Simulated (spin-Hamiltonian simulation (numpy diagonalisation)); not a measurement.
# A phosphorus-centred radical: what one parameter does to the EPR spectrum

Both are simulated powder spectra of a phosphorus-centred radical at 9.3 GHz, from spin Hamiltonians that differ in one respect. The hyperfine coupling to ³¹P was multiplied by 0.80: A⊥(³¹P) = 2800 MHz and A∥(³¹P) = 3011 MHz before, A⊥(³¹P) = 2240 MHz and A∥(³¹P) = 2409 MHz after.

For spectrum 1: spin S = 1/2; g = 2.0010, 2.0026 and 2.0028 along x, y and z; A⊥(³¹P) = 2800 MHz and A∥(³¹P) = 3011 MHz.

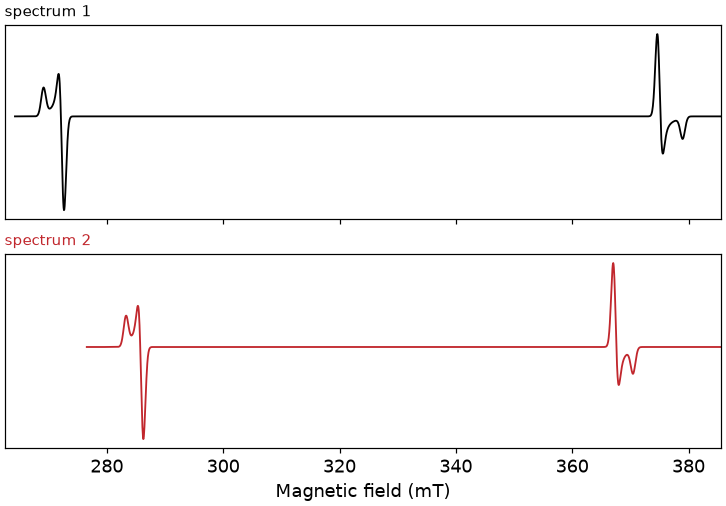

The splitting of the lines shrinks with the coupling.
